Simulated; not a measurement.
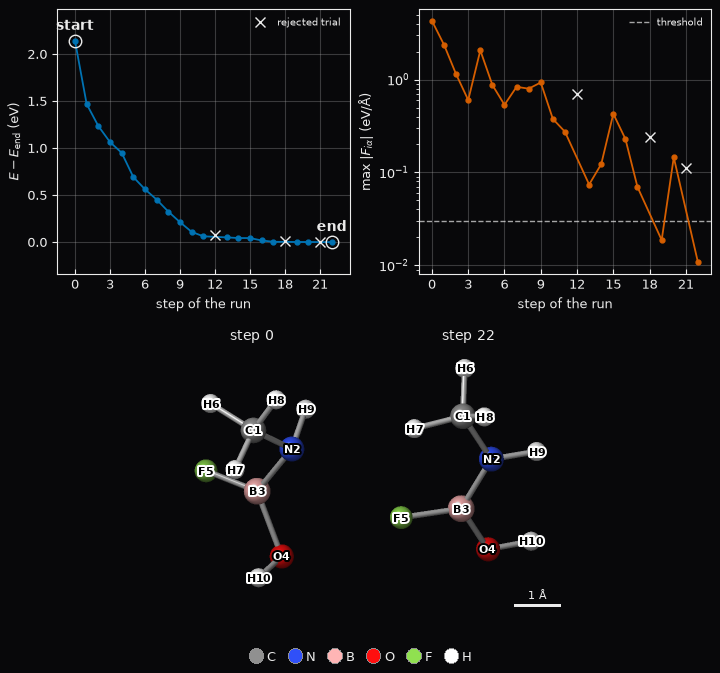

First and last geometry of a relaxation of CH$_{5}$BFNO (coarse preliminary run), with the history of the run. The picture is a ball-and-stick view, seen from a free direction.

The start comes from a force field.

Computed with RKS PBE-D4/def2-SVP. Settings: force threshold 0.03 eV/Å; at most 200 steps.

What do the curves and the structures tell?

Answer. It converged. Over 19 accepted moves (22 points after the start) the energy falls by 2.140 eV. The largest force component goes from 4.3 to 0.011 eV/Å. The line search rejected the trial steps at points 12, 18, 21 of the run, counted from 0. The forces were under the threshold at step 19 (counted from 0), but the run went on from there. The largest move after the best rigid fit is that of H10, 1.87 Å. By element the largest moves are H 1.87 Å, F 1.73 Å, B 0.56 Å, N 0.43 Å, O 0.39 Å, C 0.37 Å. Near-neighbour distances that change, for instance: B3–O4 1.549 → 1.374 Å, N2–B3 1.526 → 1.420 Å, C1–H6 1.191 → 1.113 Å, B3–F5 1.424 → 1.351 Å. Bond angles that change, for instance: B3–O4–H10 97.9° → 113.2°, C1–N2–B3 110.1° → 125.2°, B3–N2–H9 106.9° → 120.0°. Among other motions, groups turn about B3–O4 by about 90°.

Time and hardware: the run behind this (10 atoms in its input) took 27 s of wall time on 4 threads of Arm Neoverse V1. The command was `dft run in.yaml --threads 4 --pin off --events-out ev --progress --plain --max-ram 10444MiB`. The host was shared, so the time is rough. The program was a development build.
